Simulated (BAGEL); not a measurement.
# C4H8O2 (SMILES CCCC(=O)O): HF/6-31G(d) (density fitting with cc-pvqz-jkfit, spherical functions)

Aim: the vertical ionisation energy of C4H8O2 at HF/6-31G* (density fitting with cc-pvqz-jkfit, spherical functions), from 2 runs. 

Program for the calculation: BAGEL 1.2.2.

**1. The system as given**

C4H8O2: 14 atoms, total charge 0, spin state singlet. SMILES: `CCCC(=O)O`. The shape is that of a PBE0-D4/def2-TZVP optimisation. This is one conformer, not always the lowest.

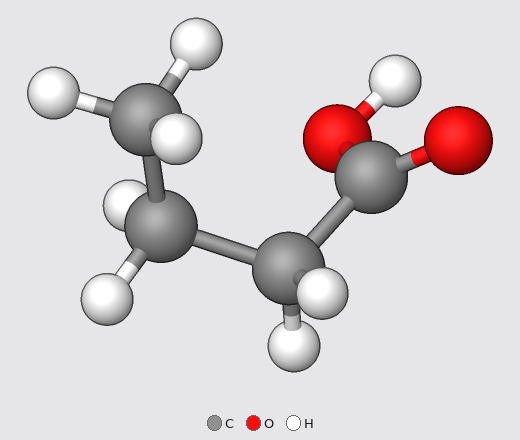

Viewed from a chosen angle; carbon grey, oxygen red, hydrogen white.

**2. A single-point energy at HF/6-31G(d) (density fitting with cc-pvqz-jkfit, spherical functions)**

File hf.json:

```json
{ "bagel": [

{
  "title": "molecule",
  "basis": "6-31gs.json",
  "df_basis": "cc-pvqz-jkfit",
  "angstrom": true,
  "geometry": [
    { "atom": "C", "xyz": [   -0.645840,    0.993790,    1.157890 ] },
    { "atom": "C", "xyz": [   -0.617450,    0.806450,   -0.349040 ] },
    { "atom": "C", "xyz": [   -0.402320,   -0.647170,   -0.763400 ] },
    { "atom": "C", "xyz": [    0.897730,   -1.217930,   -0.275680 ] },
    { "atom": "O", "xyz": [    1.025050,   -2.205320,    0.395840 ] },
    { "atom": "O", "xyz": [    1.954130,   -0.488310,   -0.683910 ] },
    { "atom": "H", "xyz": [    0.301560,    0.696100,    1.615410 ] },
    { "atom": "H", "xyz": [   -1.434980,    0.392190,    1.616680 ] },
    { "atom": "H", "xyz": [   -0.824700,    2.038310,    1.420850 ] },
    { "atom": "H", "xyz": [   -1.562220,    1.146200,   -0.783220 ] },
    { "atom": "H", "xyz": [    0.169050,    1.424920,   -0.788950 ] },
    { "atom": "H", "xyz": [   -0.405690,   -0.724650,   -1.855400 ] },
    { "atom": "H", "xyz": [   -1.195280,   -1.288560,   -0.376750 ] },
    { "atom": "H", "xyz": [    2.740960,   -0.925980,   -0.330330 ] }
  ]
},
{
  "title": "hf"
},
{
  "title": "print",
  "file": "orbitals.molden",
  "orbitals": true
}

]}
```

The basis set 6-31G* is read from a file made from the Basis Set Exchange's data (not shown).

Command:

```
$ BAGEL_NUM_THREADS=1 BAGEL hf.json > hf.out
```

Standard output:

```text
* using 1 threads per process

  ===============================================================
  ===============================================================

  *** Geometry ***

  { "atom" : "C", "xyz" : [     -1.220461,      1.877991,      2.188095 ] },
  { "atom" : "C", "xyz" : [     -1.166811,      1.523970,     -0.659590 ] },
  { "atom" : "C", "xyz" : [     -0.760275,     -1.222974,     -1.442617 ] },
  { "atom" : "C", "xyz" : [      1.696464,     -2.301554,     -0.520960 ] },
  { "atom" : "O", "xyz" : [      1.937064,     -4.167451,      0.748029 ] },
  { "atom" : "O", "xyz" : [      3.692771,     -0.922772,     -1.292403 ] },
  { "atom" : "H", "xyz" : [      0.569866,      1.315438,      3.052682 ] },
  { "atom" : "H", "xyz" : [     -2.711719,      0.741132,      3.055082 ] },
  { "atom" : "H", "xyz" : [     -1.558457,      3.851848,      2.685017 ] },
  { "atom" : "H", "xyz" : [     -2.952168,      2.166004,     -1.480071 ] },
  { "atom" : "H", "xyz" : [      0.319458,      2.692709,     -1.490899 ] },
  { "atom" : "H", "xyz" : [     -0.766643,     -1.369390,     -3.506198 ] },
  { "atom" : "H", "xyz" : [     -2.258752,     -2.435025,     -0.711954 ] },
  { "atom" : "H", "xyz" : [      5.179664,     -1.749849,     -0.624233 ] },

  Number of auxiliary basis functions:     1044

  Since a DF basis is specified, we compute 2- and 3-index integrals:
    o Being stored without compression. Storage requirement is 0.084 GB

  Number of basis functions:      100
  Number of electrons      :       48

    * METHOD: MOLECULE                             1.49

  *** RHF ***

  === Nuclear Repulsion ===
   245.5949266165

      * DIIS with orbital gradients will be used.

  === RHF iteration (6-31gs.json) ===
      0       -305.59055019          0.01916550           0.31
      1       -305.78826353          0.01187770           0.30
      2       -305.87267207          0.00195423           0.31
      3       -305.87568198          0.00088362           0.31
      4       -305.87625191          0.00017272           0.31
      5       -305.87630472          0.00009853           0.31
      6       -305.87631916          0.00004396           0.31
      7       -305.87632425          0.00001055           0.31
      8       -305.87632440          0.00000447           0.31
      9       -305.87632441          0.00000180           0.31
     10       -305.87632441          0.00000068           0.31
     11       -305.87632441          0.00000018           0.31
     12       -305.87632441          0.00000008           0.31
     13       -305.87632441          0.00000003           0.32
     14       -305.87632441          0.00000001           0.31
     15       -305.87632441          0.00000001           0.31
    * SCF iteration converged.

    * Permanent dipole moment:
           (    0.073342,    -0.667193,     0.372741) a.u.

    * METHOD: HF                                   5.50

    * METHOD: PRINT                                0.02

  ===============================================================
```

Run time: 7.2 s. Hardware: 1 thread of Arm Neoverse V2, shared host; peak memory 0.28 GiB.

**3. The doublet cation, same level**

File calc.json:

```json
{ "bagel": [

{
  "title": "molecule",
  "basis": "6-31gs.json",
  "df_basis": "cc-pvqz-jkfit",
  "angstrom": "true",
  "geometry": [
    { "atom": "C", "xyz": [   -0.645840,    0.993790,    1.157890 ] },
    { "atom": "C", "xyz": [   -0.617450,    0.806450,   -0.349040 ] },
    { "atom": "C", "xyz": [   -0.402320,   -0.647170,   -0.763400 ] },
    { "atom": "C", "xyz": [    0.897730,   -1.217930,   -0.275680 ] },
    { "atom": "O", "xyz": [    1.025050,   -2.205320,    0.395840 ] },
    { "atom": "O", "xyz": [    1.954130,   -0.488310,   -0.683910 ] },
    { "atom": "H", "xyz": [    0.301560,    0.696100,    1.615410 ] },
    { "atom": "H", "xyz": [   -1.434980,    0.392190,    1.616680 ] },
    { "atom": "H", "xyz": [   -0.824700,    2.038310,    1.420850 ] },
    { "atom": "H", "xyz": [   -1.562220,    1.146200,   -0.783220 ] },
    { "atom": "H", "xyz": [    0.169050,    1.424920,   -0.788950 ] },
    { "atom": "H", "xyz": [   -0.405690,   -0.724650,   -1.855400 ] },
    { "atom": "H", "xyz": [   -1.195280,   -1.288560,   -0.376750 ] },
    { "atom": "H", "xyz": [    2.740960,   -0.925980,   -0.330330 ] }
  ]
},
{ "title": "uhf", "charge": 1, "nopen": 1 },
{ "title": "print", "file": "orbitals.molden", "orbitals": "true" }

]}
```

The basis set 6-31G* is read from a file made from the Basis Set Exchange's data (not shown).

Command:

```
$ BAGEL_NUM_THREADS=1 BAGEL calc.json > calc.out
```

Standard output:

```text
* using 1 threads per process

  ===============================================================
  ===============================================================

  *** Geometry ***

  { "atom" : "C", "xyz" : [     -1.220461,      1.877991,      2.188095 ] },
  { "atom" : "C", "xyz" : [     -1.166811,      1.523970,     -0.659590 ] },
  { "atom" : "C", "xyz" : [     -0.760275,     -1.222974,     -1.442617 ] },
  { "atom" : "C", "xyz" : [      1.696464,     -2.301554,     -0.520960 ] },
  { "atom" : "O", "xyz" : [      1.937064,     -4.167451,      0.748029 ] },
  { "atom" : "O", "xyz" : [      3.692771,     -0.922772,     -1.292403 ] },
  { "atom" : "H", "xyz" : [      0.569866,      1.315438,      3.052682 ] },
  { "atom" : "H", "xyz" : [     -2.711719,      0.741132,      3.055082 ] },
  { "atom" : "H", "xyz" : [     -1.558457,      3.851848,      2.685017 ] },
  { "atom" : "H", "xyz" : [     -2.952168,      2.166004,     -1.480071 ] },
  { "atom" : "H", "xyz" : [      0.319458,      2.692709,     -1.490899 ] },
  { "atom" : "H", "xyz" : [     -0.766643,     -1.369390,     -3.506198 ] },
  { "atom" : "H", "xyz" : [     -2.258752,     -2.435025,     -0.711954 ] },
  { "atom" : "H", "xyz" : [      5.179664,     -1.749849,     -0.624233 ] },

  Number of auxiliary basis functions:     1044

  Since a DF basis is specified, we compute 2- and 3-index integrals:
    o Being stored without compression. Storage requirement is 0.084 GB

  Number of basis functions:      100
  Number of electrons      :       48

    * METHOD: MOLECULE                             1.47

  *** Open-shell HF ***

  === Nuclear Repulsion ===
   245.5949266165

      * DIIS with orbital gradients will be used.

  === UHF iteration (6-31gs.json) ===
      0       -305.14832014          0.03791969           0.61
      1       -305.28296319          0.03314479           0.62
      2       -305.32389899          0.02773421           0.61
      3       -305.47574353          0.00549535           0.61
      4       -305.49215245          0.00449353           0.61
      5       -305.51054966          0.00422179           0.61
      6       -305.53657175          0.00121151           0.61
      7       -305.53608893          0.00206969           0.61
      8       -305.53855559          0.00034235           0.61
      9       -305.53853722          0.00061517           0.61
     10       -305.53873682          0.00012434           0.62
     11       -305.53876219          0.00008400           0.61
     12       -305.53877892          0.00005583           0.62
     13       -305.53878724          0.00003585           0.62
     14       -305.53879004          0.00002515           0.61
     15       -305.53879216          0.00001996           0.61
     16       -305.53879356          0.00001537           0.61
     17       -305.53879477          0.00001008           0.61
     18       -305.53879534          0.00000420           0.61
     19       -305.53879544          0.00000288           0.61
     20       -305.53879548          0.00000212           0.61
     21       -305.53879551          0.00000109           0.61
     22       -305.53879551          0.00000063           0.60
     23       -305.53879551          0.00000049           0.61
     24       -305.53879551          0.00000040           0.61
     25       -305.53879551          0.00000032           0.61
     26       -305.53879551          0.00000026           0.61
     27       -305.53879551          0.00000021           0.61
     28       -305.53879551          0.00000014           0.60
     29       -305.53879551          0.00000008           0.60
     30       -305.53879551          0.00000004           0.60
     31       -305.53879551          0.00000003           0.61
     32       -305.53879551          0.00000002           0.61
     33       -305.53879551          0.00000001           0.60
     34       -305.53879551          0.00000001           0.60
    * SCF iteration converged.

    * S^2 (UHF) is 0.7651

    * Permanent dipole moment:
           (   -0.744077,     0.985155,     0.315033) a.u.

    * METHOD: UHF                                 21.91

    * METHOD: PRINT                                0.02

  ===============================================================
```

Wall time 24 s (1 thread of Arm Neoverse V2, shared host); peak memory 0.27 GiB.

**4. Outcome**

At HF/6-31G* (density fitting with cc-pvqz-jkfit, spherical functions):

```
                                          quantity          value
                      singlet C4H8O2: total energy  -305.87632 Eh
                     singlet C4H8O2: dipole moment         1.95 D
                       singlet C4H8O2: HOMO energy      -11.96 eV
                       singlet C4H8O2: LUMO energy        4.96 eV
                     singlet C4H8O2: HOMO–LUMO gap       16.92 eV
                      doublet cation: total energy  -305.53880 Eh
                              doublet cation: ⟨S²⟩          0.765
vertical ionisation energy (to the doublet cation)       9.185 eV
```

In words: The vertical ionisation energy comes to 9.18 eV (886 kJ/mol). The negative HOMO energy of the first species, 11.96 eV, lies 2.78 eV above that difference.
